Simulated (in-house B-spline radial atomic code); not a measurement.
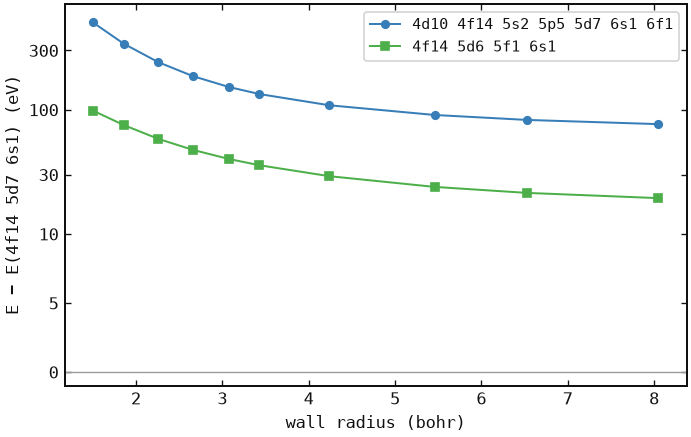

The Ir⁺ ion; electrons: [Xe] 4f14 5d7 6s1. It is put inside a hard spherical wall of varying radius. All numbers are computed, not measured: scalar-relativistic (spin-free one-electron X2C) PBE, spherical fractional occupations, Fermi nucleus, hard spherical wall, basis-set limit (an in-house B-spline radial code). The runs are spin-unpolarised. The plot shows the energy of other fillings against the starting one at the same radius, on a scale that is linear within ±10 eV and logarithmic beyond.

Question: Does confinement change the order of these fillings?

Answer: Against 4f14 5d7 6s1: 4d10 4f14 5s2 5p5 5d7 6s1 6f1 lies 76.6 eV above it at 8.05 bohr and never crosses it, ending at 505.3 eV at 1.5 bohr; 4f14 5d6 5f1 6s1 lies 19.4 eV above it at 8.05 bohr and never crosses it, ending at 98.5 eV at 1.5 bohr. At the tightest wall the lowest of the fillings run is 4f14 5d7 6s1; others weren't tried.

Run times: 30 timed runs behind this took 0.15 to 0.23 s of wall time each (median 0.17 s), on one thread (processor not recorded).
